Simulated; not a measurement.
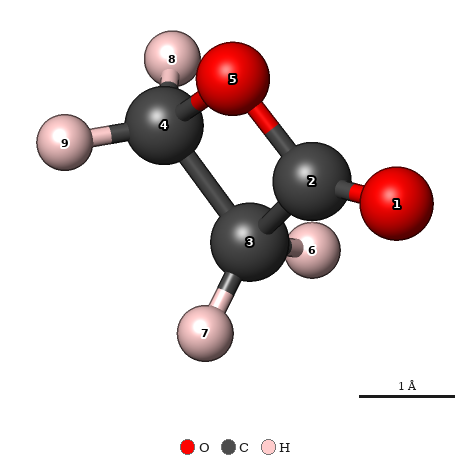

*The input geometry (ball-and-stick view, seen at a tilt; atoms are numbered from 1 in the order of the input).*

Bond lengths as drawn: C–C 1.52 to 1.53 Å, C–H 1.09 Å and C–O 1.18 to 1.45 Å.

**Run report: C₃H₄O₂, single-point calculation**

C₃H₄O₂, SMILES O=C1CCO1, computed with HF/d-aug-cc-pVDZ, RHF.

The geometry comes from this level: PBE0-D4/def2-TZVP.

Output:
```
Functional definition: HF
  name "HF"
  exchange = exact_x
  correlation = 0
1802 factors; their error is unknown
mean field evaluation 1: about -7225.5997 eV, gradient 4.1e1 eV
mean field evaluation 2: about -7228.3000 eV, gradient 2.4e1 eV
mean field evaluation 4: about -7229.2836 eV, gradient 1.8e0 eV
mean field evaluation 8: about -7229.5127 eV, gradient 5.8e-1 eV
mean field -7229.51344446 eV, -265.6797187438 hartree, gradient 1.7e-5 eV, S^2 0.000000; 0 other end points of the search recorded, 0 dependent functions left out
reference -7229.51344446 eV, -265.6797187438 hartree; 19, 19 occupied and 193, 193 virtual orbitals, 1802 factors
Total energy: -7229.51344446 eV, -265.6797187438 hartree
```

The run was set up as follows.

The input:
```yaml
crystal:
  periodic: [false, false, false]
  atoms:
    - symbol: O
      position_ang: [-0.260390, 0.465310, -2.282850]
    - symbol: C
      position_ang: [-0.252220, 0.226590, -1.124240]
    - symbol: C
      position_ang: [0.770770, 0.020660, -0.021540]
    - symbol: C
      position_ang: [-0.464540, -0.184870, 0.848780]
    - symbol: O
      position_ang: [-1.325040, 0.034850, -0.303280]
    - symbol: H
      position_ang: [1.413500, -0.845800, -0.170900]
    - symbol: H
      position_ang: [1.376610, 0.900810, 0.189430]
    - symbol: H
      position_ang: [-0.610920, -1.186870, 1.251040]
    - symbol: H
      position_ang: [-0.647770, 0.569320, 1.613550]
basis:
  gaussian:
    orbitals: d-aug-cc-pVDZ.json
hamiltonian:
  xc: hf
```

Launched with:
```bash
dft run input.yaml --threads 1 --pin off --max-ram 3480MiB --events-out events.jsonl --progress --plain --runs-dir runs
```

Results in brief:

```csv
quantity,value
outcome,converged
total energy,−265.679719 hartree
basis functions,212
SCF solution under orbital rotations,stable
hardware,"1 thread of Arm Neoverse V2, 24 GiB of memory available, shared host"
wall time,3 s
peak memory,0.38 GiB
```
